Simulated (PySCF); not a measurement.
Input

```
{"job": {"kind": "nmr", "xc": "PBE0", "basis": "pcSseg-1"}, "charge": 0, "multiplicity": 1}
Cl     0.752328    -2.857860    -2.194440
C     -0.285125    -1.761164    -1.226140
C      0.277787    -1.575066     0.173710
B     -0.562407    -0.646506     1.123511
C      0.032516    -0.270850     2.544259
C     -0.949514    -0.384500     3.589440
N     -1.730008    -0.497300     4.417291
H     -1.275284    -2.213745    -1.202275
H     -0.326494    -0.818446    -1.769872
H      1.308702    -1.215741     0.095414
H      0.364340    -2.559657     0.647236
H     -1.605426    -0.220907     0.807072
H      0.905654    -0.862322     2.830779
H      0.341842     0.780163     2.517692
```

Command:

```sh
OMP_NUM_THREADS=1 python probes_run.py task.json out
```

Geometry: GFN2-xTB.

Level of theory: PBE0/pcSseg-1, SCF density, gas phase, non-relativistic in PySCF 2.14.0.

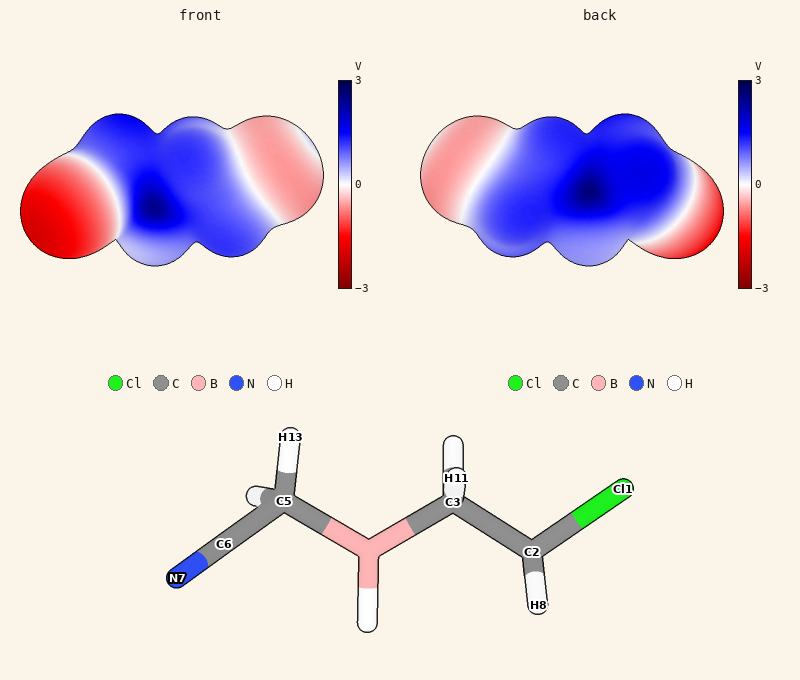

C₄H₇BClN. The electrostatic potential painted on the density surface at 0.002 e/bohr³, seen from the front and from behind; the colour scale runs from red (negative) to blue (positive). The bare structure is drawn below in the same view.

**Which sites attract a positive test charge, and which a negative one?**

A positive charge is drawn to the negative regions and a negative charge to the positive ones. The most negative region (about −1.9 V) lies over N7, the most positive (about +2.4 V) over B4. Cl1 shows a σ-hole: about +0.2 V at the tip opposite its bond, against about −0.5 V on its flanks. N7 is a likely acceptor of a hydrogen bond.

Cost: the PBE0/pcSseg-1 NMR shielding run behind this (14 atoms in its input) took 49 s of wall time on one thread of Arm Neoverse N1, with a peak memory of 0.74 GiB. The host was shared with other jobs.
